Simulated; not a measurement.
# Zr3Ti2N5: one candidate of a structure search

The task: take a trial cell of Zr3Ti2N5 to zero force and stress.

Program: an electronic-structure code. Level of theory: DFT PBE, scalar-relativistic, plane waves, PAW. These are calculated values, not measurements.

## (1) Starting point

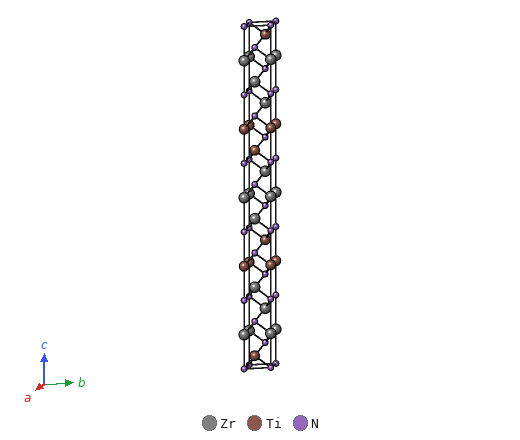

The starting structure, seen slightly off an axis (zirconium grey, titanium brown, nitrogen purple). Atoms on the faces are drawn again on the opposite ones. The cell drawn here is the conventional one.

As a file:

```cif
data_structure
_symmetry_space_group_name_H-M 'P 1'
_symmetry_Int_Tables_number 1
_cell_length_a 13.7348
_cell_length_b 13.7348
_cell_length_c 13.7348
_cell_angle_alpha 13.931
_cell_angle_beta 13.931
_cell_angle_gamma 13.931
_cell_volume 130.69
loop_
_atom_site_label
_atom_site_type_symbol
_atom_site_fract_x
_atom_site_fract_y
_atom_site_fract_z
_atom_site_occupancy
Zr1 Zr 0.10000 0.10000 0.10000 1
Zr2 Zr 0.90000 0.90000 0.90000 1
Zr3 Zr 0.50000 0.50000 0.50000 1
Ti1 Ti 0.70000 0.70000 0.70000 1
Ti2 Ti 0.30000 0.30000 0.30000 1
N1 N 0.40000 0.40000 0.40000 1
N2 N 0.00000 0.00000 0.00000 1
N3 N 0.60000 0.60000 0.60000 1
N4 N 0.20000 0.20000 0.20000 1
N5 N 0.80000 0.80000 0.80000 1
```

The start is an ordering of an alloy on its end members' structure types: elements ordered on the sites of the TiN type, Ti/Zr on Ti (R-3m, No. 166).

## (2) The guess as it stands, on a coarse mesh

input.yaml

```yaml
crystal:
  lattice:
    - [1.66559508, 0.96163177, 13.59952687]
    - [-1.66559508, 0.96163177, 13.59952687]
    - [0.0, -1.92326353, 13.59952687]
  atoms:
    - { symbol: Zr, position: [0.1, 0.1, 0.1] }
    - { symbol: Zr, position: [0.9, 0.9, 0.9] }
    - { symbol: Zr, position: [0.5, 0.5, 0.5] }
    - { symbol: Ti, position: [0.7, 0.7, 0.7], spin: 1.0 }
    - { symbol: Ti, position: [0.3, 0.3, 0.3], spin: 1.0 }
    - { symbol: "N", position: [0.4, 0.4, 0.4] }
    - { symbol: "N", position: [0.0, 0.0, 0.0] }
    - { symbol: "N", position: [0.6, 0.6, 0.6] }
    - { symbol: "N", position: [0.2, 0.2, 0.2] }
    - { symbol: "N", position: [0.8, 0.8, 0.8] }
basis:
  ecutwfc: 420
kpoints:
  mp_grid: { grid: [6, 6, 6] }
hamiltonian:
  xc: pbe
scf:
  occupations: { method: gaussian, width: 0.1 }
  lower_state_search: "off"
output:
  forces: true
  stress: true
  eigenvalues: true
  populations: true
magnetization:
  spin_polarized: true
```

Command:

```console
$ dft run input.yaml --threads 4 --pin off --max-ram 8192MiB --backend cpu --events-out ev --progress --plain --runs-dir out
```

Log, cut to the lines that bear on the results:

```text
Warning: RAYON_NUM_THREADS=4 ignored (pool sized by the plan → 4); use --threads N
[...]
Pseudopotentials: kind: paw
Pseudopotential: Zr, paw, valence charge 12, recommended cutoff 420 eV (normal), Zr.paw
Pseudopotential: Ti, paw, valence charge 12, recommended cutoff 420 eV (normal), Ti.paw
Pseudopotential: N, paw, valence charge 5, recommended cutoff 420 eV (normal), N.paw
Functional definition: PBE
[...]
Crystal: 10 atoms, lattice volume = 130.693 Å³
Basis set: ecut = 420 eV, 2607 PW (Γ), FFT grids on a1−a3, a2−a3, a3, exchange–correlation on 48×48×192 points (8 copies of the dense FFT grid, shifted against one another)
Bands: 54, of which v1, the nominal top of the filled ones, is band 43 counted from 1 (42 counted from 0)
Symmetry: 12 space group operations
Space group: R-3m (ITA 166), of the structure as read, at distance tolerance 5.1e-5 Å
[...]
WARN: the starting moments were not kept: the SCF closed with an absolute magnetisation of 5.4e-5 μB, where they sum to 2 μB in size (2 sites). That is at most 0.1 of that sum. Measured as dr2_m measures the in/out step, that magnetisation stands 5.0e-10 eV from none, at or under the [...]
  atom   5  Ti     0.00000000     0.00000000     0.52443736
  atom   6  N      0.00000000    -0.00000000    -0.51103497
  atom   7  N      0.00000000     0.00000000     0.00000000
  atom   8  N      0.00000000     0.00000000     0.51103497
[...]
--- Stress (GPa, compression-positive) ---
      -27.301687       0.000000      -0.000000
        0.000000     -27.301687      -0.000000
        0.000000      -0.000000     -27.516042
  P = ⅓ Tr σ = -27.3731 GPa (-273.731 kbar)
--- Band table (eV; the first three rows and the last of 64) ---
[...]
--- Löwdin populations: 10 sites ---
  site symbol       q [e]    m [muB]
     0     Zr     11.1571     0.0000
     1     Zr     11.1571     0.0000
     2     Zr     11.2020     0.0000
     3     Ti     11.0287     0.0000
     4     Ti     11.0287     0.0000
     5      N      5.8302    -0.0000
     6      N      5.8982    -0.0000
     7      N      5.8302    -0.0000
     8      N      5.7539     0.0000
     9      N      5.7539     0.0000
  spilling = 0.004234 (of n_electrons = 85.000000)
```

Run time: 15 s. Hardware: 4 threads of Arm Neoverse V1, shared host; peak memory 0.73 GiB.

Per atom:

| atom | Löwdin electrons |
| --- | --- |
| Zr1 | 11.16 |
| Zr2 | 11.16 |
| Zr3 | 11.20 |
| Ti4 | 11.03 |
| Ti5 | 11.03 |
| N6 | 5.83 |
| N7 | 5.90 |
| N8 | 5.83 |
| N9 | 5.75 |
| N10 | 5.75 |

The Löwdin counts miss 0.36 of the 85 electrons, which the atomic orbitals do not span, so they are no charges.

The probe gives pressure -27.4 GPa, largest force 0.58 eV/Å, gap on this mesh none (metal). A cheap, loose relaxation comes first.

(Continued in part 2 of 4.)
